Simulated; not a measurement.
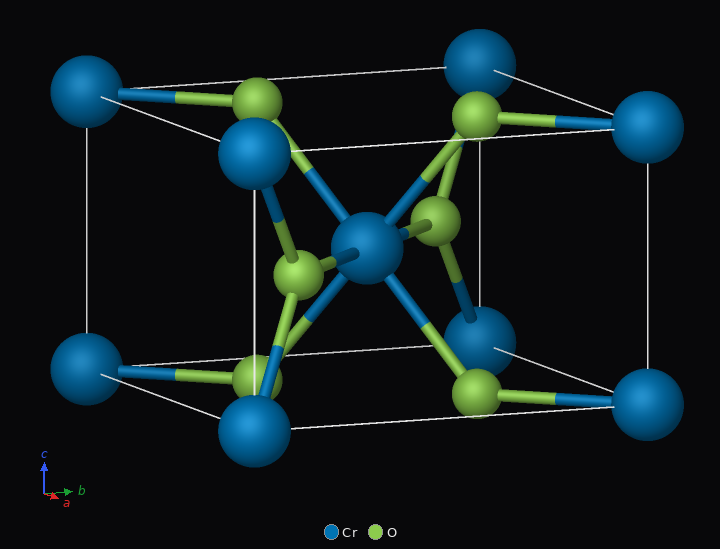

Shown here is a ball-and-stick view of the crystal, taken slightly off an axis. The conventional unit cell is outlined; an atom on or near a face, edge or corner is repeated at each equivalent position. Cell: a = 4.49 Å, b = 4.49 Å, c = 2.95 Å, α = 90.00°, β = 90.00°, γ = 90.00°.

The geometry is that of a generated cell, made by putting these elements into a known structure type (the compound may or may not exist in this form), without relaxation. It was the input of a calculation with the program.

What is this?

Answer. Chemical formula CrO₂. It belongs to space group P4_2/mnm (No. 136) and has a primitive tetragonal lattice. Structure type: rutile. The cell comprises 2 formula units: 2 Cr, 4 O. Cr bonds to six O in a distorted octahedral arrangement at about 1.9 Å. The coordination shell of O holds three Cr at about 1.9 Å. Not all metal-metal contacts are counted. The bonds build a three-dimensional framework.

Method used: unnamed code, DFT, PAW plane waves, PBE+U. It ran with wavefunction cutoff 420 eV, the zone sampled with 4×4×6 points, Fermi-Dirac smearing of 0.1 eV, U_eff = 2.88 eV on Cr d, collinear spins.

Which atoms carry magnetic moments in this run, and how do they order?

Answer. The state reached is ferromagnetic. Sizes: Cr 2.0 μB; net moment 4.0 μB in the run's cell of 6 atoms.

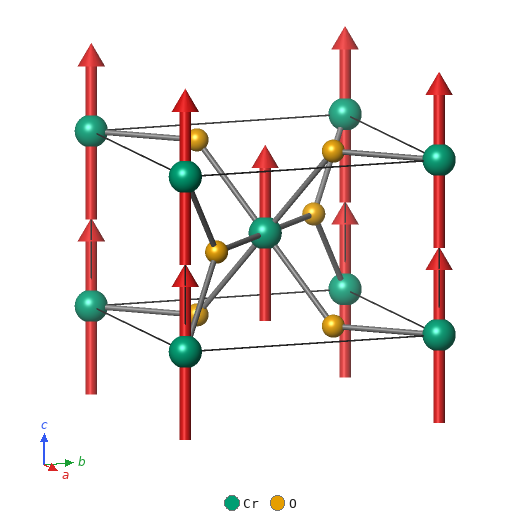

Site moments above 0.25 μB as arrows, small induced ones on non-metal atoms left out (red along the largest or up, blue against, purple across). The run's cell of 6 atoms is drawn.

Metal or not?

Answer. A metal: bands cross the Fermi level.

List the Bader charges.

Answer. Cr +1.99 e; O -1.00 e.

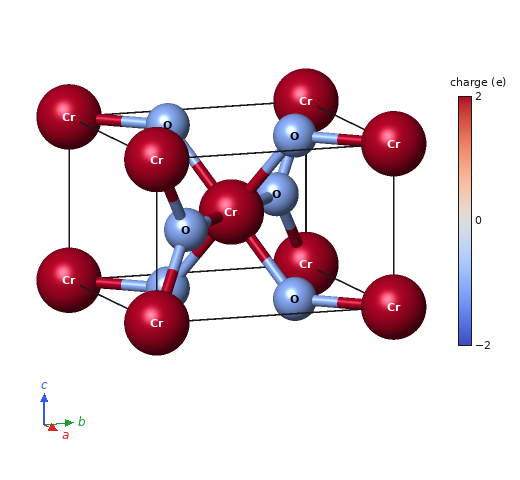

The atoms coloured by those charges. The run's cell of 6 atoms is drawn.

Can this geometry be taken as optimised?

Answer. No. The largest force is 0.08 eV/Å, on O. The pressure is -1.4 GPa, so the cell would contract.

Time and hardware: the run behind this (6 atoms in its input) took 39 s (wall time) on one thread (processor not recorded). The program was a development build.
